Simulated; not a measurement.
## Geometry relaxation, with input and output: Ag$_{12}$H$_{2}$N (part 2 of 3)

Ag$_{12}$H$_{2}$N (slab, 15 atoms in the cell); DFT PBE, scalar-relativistic, plane waves, PAW, no spin polarisation; cutoff 420 eV, 3×3×1 k-mesh, Gaussian smearing of 0.15 eV. The input holds or restrains some coordinates. It belongs to a series of runs on one base structure; here: end point B relaxed.

Geometry of the input (Å; fractional positions):
```
5.7841  0.0000  0.0000
2.8921  5.0092  0.0000
0.0000  0.0000  16.7227
Ag 0.1667  0.1667  0.0598
Ag 0.6667  0.1667  0.0598
Ag 0.1667  0.6667  0.0598
Ag 0.6667  0.6667  0.0598
Ag -0.1667  0.3333  0.2010
Ag 0.3333  0.3333  0.2010
Ag -0.1667  0.8333  0.2010
Ag 0.3333  0.8333  0.2010
Ag 0.0000  0.0000  0.3422
Ag 0.5000  0.0000  0.3422
Ag -0.0000  0.5000  0.3422
Ag 0.5000  0.5000  0.3422
N  0.2500  0.5000  0.4421
H  0.8333  0.3333  0.3829
H  0.4097  0.4204  0.4899
```

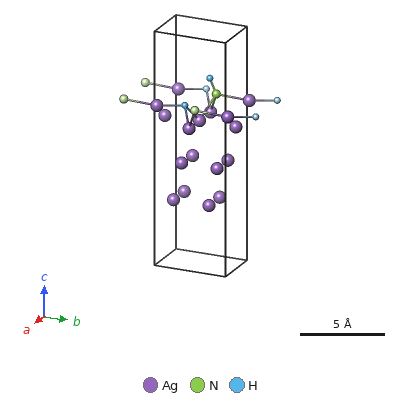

Figure 1. The geometry at step 11 of the log (ball-and-stick view of the cell of the calculation, with the vacuum cut short, seen slightly off an axis; neighbours outside the cell are drawn fainter).

## The program's output, continued
```
relax step   9: F+E_penalty+E_count = -91497.67664668 eV  Δ(F+E_penalty+E_count) = -2.913e-2 eV  max|allowed force component| = 1.208e-1 eV/Å  Δτ_max = 0.2000 Å  (6 SCF iters, dr2 threshold 1.04e-5 eV, accepted)
preconditioner: auto → LDOS  [metal: Δε(μ)=0.039 eV  Ē_g=9.004 eV  σ=0.150 eV  W_gap=0.15  n_scr=108 (ndim 8)  ℏωp=19.9 eV  f_vac=0.477  D(μ)=8.48/eV (n_scr^D=50)  β→1.0]
relax step  10: F+E_penalty+E_count = -91497.68922016 eV  Δ(F+E_penalty+E_count) = -1.257e-2 eV  max|allowed force component| = 6.503e-2 eV/Å  Δτ_max = 0.1288 Å  (7 SCF iters, dr2 threshold 5.78e-6 eV, accepted)
preconditioner: auto → LDOS  [metal: Δε(μ)=0.036 eV  Ē_g=9.006 eV  σ=0.150 eV  W_gap=0.14  n_scr=108 (ndim 8)  ℏωp=19.9 eV  f_vac=0.477  D(μ)=8.56/eV (n_scr^D=50)  β→1.0]
  greatest PAW one-centre occupation: 1.000 electrons in one spin orbital (limit 2), on the Ag atom at site 8 (counted from 0), in its partial waves of l = 0
relax step  11: F+E_penalty+E_count = -91497.68986386 eV  Δ(F+E_penalty+E_count) = -6.437e-4 eV  max|allowed force component| = 1.320e-2 eV/Å  Δτ_max = 0.0261 Å  (6 SCF iters, dr2 threshold 1.22e-6 eV, accepted)
preconditioner: auto → LDOS  [metal: Δε(μ)=0.037 eV  Ē_g=9.005 eV  σ=0.150 eV  W_gap=0.14  n_scr=108 (ndim 8)  ℏωp=19.9 eV  f_vac=0.477  D(μ)=8.56/eV (n_scr^D=50)  β→1.0]
relax step  12: F+E_penalty+E_count = -91497.68986407 eV  Δ(F+E_penalty+E_count) = -2.159e-7 eV  max|allowed force component| = 1.326e-2 eV/Å  Δτ_max = 0.0000 Å  (3 SCF iters, accepted)
NSCF: frozen V_eff on 5 k-points
the band table was solved once a step of the walk had ended and its energy, with any forces and stress, was formed, with the checks that follow a solve (3356 applications of the Hamiltonian). They found nothing against the state; the energy, forces and stress were not computed again (output.eigenvalues in the input reference)
WARN: The output density's exchange-correlation potential varies sharply where the density is thin. Do not read a vacuum level from v_tot or v_xc, or from such a field of the output density. On a cell that repeats whose density bears no net charge and no dipole along the vacuum's axis use v_es (v_loc + v_h of the components); under efield.dipole_correction with no amplitude use v_es + v_field, which holds any external_charges[].barrier, or the levels of the report's work_function block, which leave it out; under a non-zero efield.amplitude the vacuum is tilted and has no level; on a cell that repeats and bears such a dipole with no correction it is tilted too, and efield.dipole_correction with no amplitude gives each side of its ramp a level where efield: is served; in a cell that repeats whose density bears a net charge (total_charge, or a fill off its count) it is curved and has none; of a slab under crystal.periodic whose density bears no net charge use v_es, which has a level on each side, short of where the two are joined; of another it falls or rises all the way out and has none; of a slab beside external_charges read slab_vacuum_level instead, which it has where they leave it neutral. The grid or the basis barely resolves most such structure, and the values can differ between equally converged runs; as a rule a tighter scf.convergence.dr2_threshold does not remove it. Where the density itself ripples (under the LDA too) a higher basis.ecutwfc lessens it. The files hold the spikes' plane waves up to the density's cutoff. Files: v_tot_of_output_density and the like, and their columns of v_z.tsv (output.write_potential); v_xc_of_output_density and the like, and their columns of v_comp_z.tsv (output.write_potential_components). Measured: with its Gaussian average of σ = 0.25 Å subtracted twice, the exchange-correlation potential is over 0.1 eV at 4286 of the grid points where the equally averaged density (valence and model cores) is under 1e-3 e/Å³, and 0.675 eV at the most among them, at an averaged density of 3.5e-6 e/Å³. The input density's (outcome.potential() and, of a run that writes arrays, v_tot and v_xc) is over 0.1 eV, so measured, at 3791 points of its own thin density, 0.852 eV at the most. See output.write_potential in the manual, Limitations
Free energy (F): -91497.689864 eV
Harris-Foulkes:  -91497.689864 eV  (|F-HF|=2.56e-8)
[...]
Internal energy: -91497.593590 eV  (E = F + TS)
E sigma→0 (E₀):  -91497.641727 eV
Entropy (-TS):   -0.096275 eV (-6.418 meV/atom)
Fermi energy:    5.092302 eV
--- Per-component energies (eV) ---
  E_band       = -5601.157051
  E_kinetic    = 6477.987889
  E_local      = -170615.894280  (includes V_loc(G=0)·N_el)
  E_nonlocal   = 1011.018403
  E_hartree    = 82697.436738
  E_xc         = -2288.885239
  E_vxc        = -2907.634935  (∫ρ·V_xc dr)
  E_paw        = -46953.967541  (= ΣΔE_a)
  E_vpaw       = -4961.517254  (= ΣTr[D̂ρ^β])
  E_aug_tail   = 0.001499  (compensation charges beyond the density's cutoff)
  E_ewald      = 38174.708943
  E_smearing   = -0.096275  (= −TS)
  E_closure    = 0.000000  (closes the sum)
  Σ components = -91497.689864   (vs F -91497.689864, Δ=0.00e0)
--- Forces (eV/Å), atoms counted from 1 ---
  atom   1  Ag    -0.06419759     0.00273070     0.00597754
  atom   2  Ag     0.06491625     0.00296246     0.00522910
  atom   3  Ag     0.00081824     0.00775358     0.07517585
  atom   4  Ag     0.00000207    -0.02228384    -0.09289956
  atom   5  Ag     0.00003233     0.00028679     0.00339212
  atom   6  Ag     0.00025382    -0.00450944     0.00004842
  atom   7  Ag    -0.00271747     0.00185978     0.00248076
  atom   8  Ag     0.00267551     0.00180134     0.00276591
  atom   9  Ag     0.00001247    -0.00525152    -0.00853588
  atom  10  Ag     0.00028207    -0.00527263    -0.00249737
  atom  11  Ag     0.00243866     0.00510205    -0.00380804
  atom  12  Ag    -0.00207964     0.00493592    -0.00386655
  atom  13  N     -0.00085698     0.00104611     0.01276506
  atom  14  H     -0.00171535     0.01326173     0.00968545
  atom  15  H      0.00013375    -0.00444472    -0.00589685
  max |Σ_I F_I| component: 2.17e-5 eV/Å
--- Band table (eV; the first three rows and the last of 5) ---
  k-point 0: bands = ["-86.9284", "-86.9216", "-86.8936", "-86.8919", "-86.8886", "-86.8859", "-86.7499", "-86.7396", "-86.7330", "-86.7301", "-86.6718", "-86.5808", "-50.4814", "-50.4755", "-50.4670", "-50.4465", "-50.3987", "-50.3856", "-50.3848", "-50.3791", "-50.3753", "-50.3693", "-50.3635", "-50.3533", "-50.3446", "-50.3437", "-50.3409", "-50.3353", "-50.3284", "-50.3216", "-50.3081", "-50.3050", "-50.2991", "-50.2880", "-50.2199", "-50.2175", "-50.2121", "-50.1855", "-50.1814", "-50.1794", "-50.1692", "-50.1662", "-50.1652", "-50.1087", "-50.0775", "-50.0622", "-50.0578", "-50.0410", "-9.8540", "-2.6295", "-1.8125", "-1.5006", "-1.0998", "-1.0479", "-1.0354", "-1.0301", "-0.8894", "-0.8401", "-0.8102", "-0.7324", "-0.6770", "-0.6401", "-0.5582", "-0.4396", "-0.3638", "-0.1009", "0.0266", "0.0738", "0.1402", "0.1726", "0.2196", "0.3468", "0.3751", "0.4241", "0.5156", "0.5197", "0.5700", "0.5769", "0.5803", "0.7686", "0.8617", "0.9472", "1.0050", "1.1077", "1.1216", "1.1635", "1.1922", "1.2607", "1.3004", "1.3347", "1.4580", "1.4792", "1.5057", "1.5617", "1.6486", "1.6625", "1.7364", "1.7565", "1.7708", "1.7873", "1.9017", "1.9078", "1.9759", "2.0257", "2.1098", "2.1117", "2.1222", "2.2276", "2.2721", "2.2771", "2.2829", "2.4524", "2.8671", "3.8594", "4.3983", "4.7606", "5.5026", "5.5033", "5.6376", "6.3487", "6.4157", "6.4678", "6.9642", "7.0248", "7.5465", "8.5051", "9.0239", "9.0422", "9.2327", "9.5807", "9.8024", "9.9754", "10.0698", "10.4548", "11.2825", "11.5165", "11.5370", "12.0327", "12.4808", "12.6627", "13.1258"]
  k-point 1: bands = ["-86.9277", "-86.9216", "-86.8942", "-86.8919", "-86.8886", "-86.8859", "-86.7485", "-86.7391", "-86.7349", "-86.7301", "-86.6718", "-86.5809", "-50.4694", "-50.4507", "-50.4477", "-50.4413", "-50.4058", "-50.3951", "-50.3852", "-50.3799", "-50.3796", "-50.3706", "-50.3654", "-50.3649", "-50.3521", "-50.3448", "-50.3444", "-50.3344", "-50.3264", "-50.3209", "-50.2969", "-50.2913", "-50.2828", "-50.2767", "-50.2350", "-50.2285", "-50.2158", "-50.2113", "-50.1874", "-50.1768", "-50.1700", "-50.1678", "-50.1652", "-50.1098", "-50.0836", "-50.0625", "-50.0594", "-50.0408", "-9.8426", "-2.5039", "-1.7802", "-1.1430", "-0.8485", "-0.7216", "-0.6420", "-0.5942", "-0.5823", "-0.5432", "-0.5181", "-0.4298", "-0.3741", "-0.3211", "-0.2927", "-0.1451", "-0.1294", "-0.0322", "0.0570", "0.1682", "0.2013", "0.2515", "0.3033", "0.3344", "0.3795", "0.4291", "0.4815", "0.5721", "0.6152", "0.6225", "0.7145", "0.7189", "0.7751", "0.7998", "0.8339", "0.9326", "0.9768", "1.0471", "1.0922", "1.1335", "1.1615", "1.2216", "1.2280", "1.2765", "1.2983", "1.3603", "1.4150", "1.4191", "1.4547", "1.5013", "1.5658", "1.5762", "1.6107", "1.6590", "1.6620", "1.7416", "1.7915", "1.8112", "1.8189", "1.8963", "1.9174", "2.0017", "2.0747", "2.1097", "2.5895", "3.2637", "3.6581", "3.9127", "4.5713", "5.0826", "5.2348", "5.6153", "6.7566", "6.7844", "7.3986", "8.2747", "8.6792", "9.0587", "9.6259", "9.8196", "10.0693", "10.3500", "10.6708", "10.8954", "10.9087", "11.3238", "11.4961", "12.0849", "12.1421", "12.3556", "12.5976", "12.7903", "12.8616"]
  k-point 2: bands = ["-86.9266", "-86.9231", "-86.8926", "-86.8909", "-86.8896", "-86.8872", "-86.7482", "-86.7404", "-86.7327", "-86.7313", "-86.6718", "-86.5809", "-50.4620", "-50.4595", "-50.4451", "-50.4271", "-50.4039", "-50.3951", "-50.3929", "-50.3834", "-50.3748", "-50.3720", "-50.3665", "-50.3631", "-50.3584", "-50.3504", "-50.3421", "-50.3367", "-50.3288", "-50.3235", "-50.2918", "-50.2911", "-50.2890", "-50.2754", "-50.2358", "-50.2290", "-50.2115", "-50.2078", "-50.1923", "-50.1767", "-50.1706", "-50.1666", "-50.1658", "-50.1067", "-50.0804", "-50.0636", "-50.0611", "-50.0398", "-9.8432", "-2.4570", "-1.4690", "-1.1791", "-0.8490", "-0.6901", "-0.6363", "-0.6072", "-0.5888", "-0.5323", "-0.5042", "-0.4670", "-0.4216", "-0.3779", "-0.3277", "-0.2126", "-0.1894", "-0.0612", "0.0077", "0.1157", "0.1529", "0.2070", "0.2696", "0.2996", "0.3587", "0.4325", "0.4520", "0.4787", "0.5915", "0.6299", "0.6603", "0.7112", "0.7624", "0.8163", "0.8228", "0.8869", "0.9672", "1.0010", "1.0749", "1.1268", "1.1826", "1.1962", "1.2477", "1.2687", "1.3140", "1.3663", "1.4128", "1.4646", "1.4721", "1.4973", "1.5400", "1.5689", "1.6123", "1.6582", "1.7038", "1.7403", "1.7729", "1.8138", "1.8492", "1.9582", "1.9771", "2.0258", "2.0619", "2.1817", "2.7228", "3.2525", "3.5932", "4.1736", "4.8772", "5.1196", "5.2244", "5.8481", "6.5302", "6.6699", "7.1322", "8.3020", "8.5779", "9.0749", "9.4778", "9.9164", "9.9733", "10.4230", "10.6327", "10.8097", "11.0878", "11.2626", "11.5862", "11.9731", "12.1613", "12.4149", "12.5437", "12.7705", "12.7942"]
  k-point 4: bands = ["-86.9260", "-86.9233", "-86.8931", "-86.8909", "-86.8895", "-86.8872", "-86.7475", "-86.7400", "-86.7343", "-86.7307", "-86.6718", "-86.5809", "-50.4459", "-50.4423", "-50.4326", "-50.4266", "-50.4152", "-50.4092", "-50.3942", "-50.3836", "-50.3777", "-50.3726", "-50.3660", "-50.3630", "-50.3624", "-50.3571", "-50.3417", "-50.3367", "-50.3283", "-50.3230", "-50.2908", "-50.2751", "-50.2715", "-50.2583", "-50.2557", "-50.2483", "-50.2141", "-50.2106", "-50.2028", "-50.1746", "-50.1706", "-50.1695", "-50.1649", "-50.1072", "-50.0833", "-50.0643", "-50.0614", "-50.0397", "-9.8376", "-2.3845", "-1.6161", "-0.5885", "-0.4596", "-0.4103", "-0.3729", "-0.2825", "-0.2715", "-0.2689", "-0.2500", "-0.2130", "-0.1796", "-0.1462", "-0.1202", "-0.1117", "-0.0982", "-0.0372", "0.0302", "0.0771", "0.1421", "0.1994", "0.2189", "0.2485", "0.2733", "0.3386", "0.3510", "0.4148", "0.4342", "0.4782", "0.5239", "0.5866", "0.6004", "0.6857", "0.7105", "0.7126", "0.7241", "0.7592", "0.9032", "0.9726", "1.0026", "1.0285", "1.1184", "1.1859", "1.2452", "1.2844", "1.3038", "1.3793", "1.4126", "1.4803", "1.4963", "1.5331", "1.5802", "1.6518", "1.6861", "1.7009", "1.7281", "1.7385", "1.7924", "1.8154", "1.8859", "1.9807", "2.0798", "2.1631", "2.4407", "2.6404", "2.8520", "4.0186", "4.1661", "4.5415", "5.1995", "6.2447", "6.9459", "7.4778", "8.3945", "8.6946", "8.9165", "9.0393", "9.2012", "9.8940", "10.2168", "10.4152", "10.4576", "10.8202", "10.9541", "11.3470", "11.6205", "11.7706", "11.8796", "12.2463", "12.3826", "12.5163", "13.0119"]
--- Relaxed structure (12 steps of the walk, 12 accepted, 0 SCFs on fresh bases) ---
  F+E_penalty+E_count = -91497.68986407 eV   max|allowed force component| = 1.326e-2 eV/Å
  atoms:
    - { symbol: Ag, position: [0.16666667999999996, 0.16666665, 0.05979886999999999] }
    - { symbol: Ag, position: [0.66666672, 0.16666665, 0.05979886999999999] }
    - { symbol: Ag, position: [0.16666668, 0.6666666, 0.05979886999999999] }
    - { symbol: Ag, position: [0.6666667199999998, 0.6666666, 0.05979886999999999] }
    - { symbol: Ag, position: [-0.16553555565436717, 0.33158089683458564, 0.21007773340804292] }
    - { symbol: Ag, position: [0.3327076254905541, 0.3350681886746569, 0.2069995010725685] }
    - { symbol: Ag, position: [-0.16423685437458607, 0.8322289481529435, 0.21085179743134164] }
    - { symbol: Ag, position: [0.3324139472864515, 0.8322054204900984, 0.21089283961891006] }
    - { symbol: Ag, position: [-0.013611622681389164, 0.028261549629290793, 0.4152500016640794] }
    - { symbol: Ag, position: [0.5025994102207594, -0.004481384643018907, 0.34883050154635675] }
    - { symbol: Ag, position: [-0.00043457388119241824, 0.48762885703605774, 0.3513417683432406] }
    - { symbol: Ag, position: [0.513871224574138, 0.487443522132307, 0.35137145506218265] }
    - { symbol: N, position: [0.18838484654503712, 0.6242665245356466, 0.43403656890251435] }
    - { symbol: H, position: [0.8152258925904421, 0.3709417004725319, 0.41990967995859624] }
    - { symbol: H, position: [0.22762431272063194, 0.5455559220692986, 0.4904191032726121] }
```

## Trajectory as extended XYZ (Å, eV, eV/Å), 12 frames, from step=1 to step=12
```
15
Lattice="5.7841 0.0000 0.0000 2.8921 5.0092 0.0000 0.0000 0.0000 16.7227" Properties=species:S:1:pos:R:3:forces:R:3 step=1 energy=-91496.60718
Ag    1.4460    0.8349    1.0000   -0.0356   0.0322  -0.2347
Ag    4.3381    0.8349    1.0000    0.0218   0.0825  -0.2087
Ag    2.8921    3.3395    1.0000    0.0487  -0.0558  -0.2071
Ag    5.7841    3.3395    1.0000   -0.0337  -0.0607  -0.3012
Ag    0.0000    1.6697    3.3614   -0.0077   0.0733   0.0311
Ag    2.8921    1.6697    3.3614    0.0320   0.0239  -0.0040
Ag    1.4460    4.1743    3.3614   -0.0074  -0.0181   0.2550
Ag    4.3381    4.1743    3.3614   -0.0220  -0.0397   0.1468
Ag    0.0000    0.0000    5.7227    0.0481  -0.6170   0.1329
Ag    2.8921    0.0000    5.7227   -0.0073   0.1472   0.1696
Ag    1.4460    2.5046    5.7227    0.2800   0.0092   0.4007
Ag    4.3381    2.5046    5.7227   -0.3129   0.2106   0.2903
N     2.8921    2.5046    7.3927    1.9901  -0.7227   1.0805
H     5.7841    1.6697    6.4027   -0.0655   0.0669   0.3971
H     3.5856    2.1059    8.1927   -1.9288   0.8684  -1.9453
```

Run time: the PBE relaxation behind this (15 atoms in its input) took 74 s on 4 threads of Intel Xeon Platinum 8488C (Sapphire Rapids), with a peak memory of 1.8 GiB. Launch command: `dft run input.yaml --threads 4 --pin off --max-ram 10240MiB --backend cpu --events-out ev --progress --plain --runs-dir out`. The host was shared, so the time is rough. The program was a development build.
